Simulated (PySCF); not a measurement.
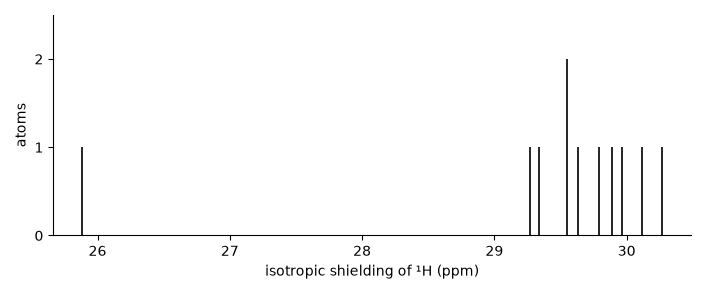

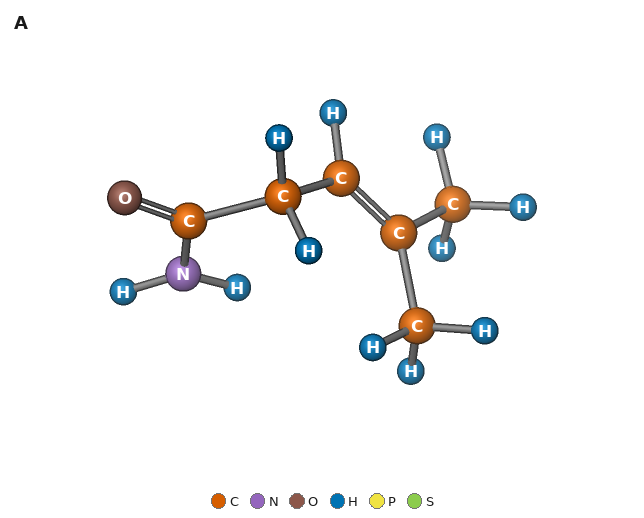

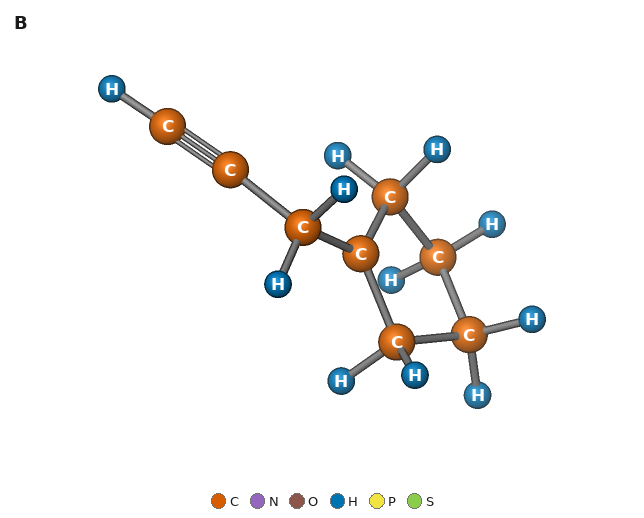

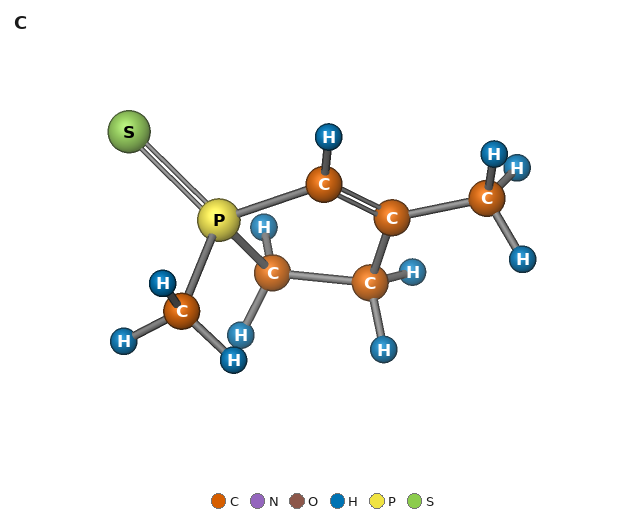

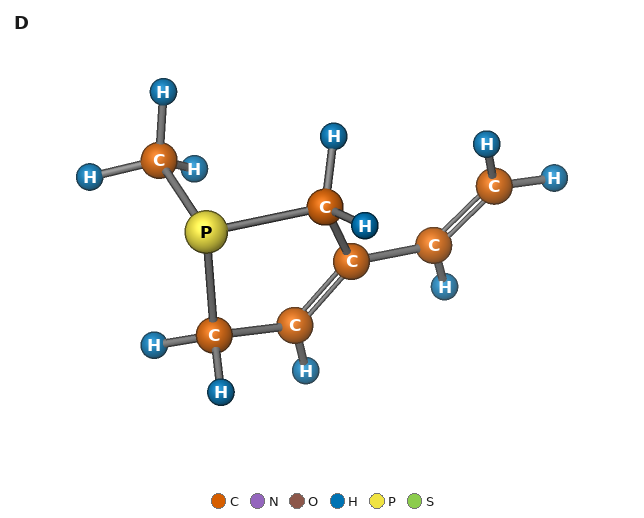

The sticks are computed shieldings of one of the molecules, for one fixed geometry (GFN2-xTB) with near-equal lines merged to their mean. Low shielding means a high chemical shift. Method: GIAO PBE0/pcSseg-1 NMR shielding, non-relativistic, gas phase (PySCF 2.14.0).

**Match the spectrum to a structure.**

C, `CC1=C[P@@](C)(=S)CC1`. Its 11 H atoms give lines at 25.88, 29.27, 29.34, 29.55 (2 atoms), 29.63, 29.79, 29.89, 29.96, 30.12, 30.26 ppm.

The geometry is semi-empirical. Around P such bond lengths and angles can be off by a tenth of an ångström or more and by several degrees, and values that hang on the shape move with them.

Time and hardware: 4 timed runs behind this (PBE0/pcSseg-1 NMR shielding; inputs of 19 atoms) took 48 to 84 s of wall time each, on one thread of Arm Neoverse N1. The hosts were shared with other jobs.
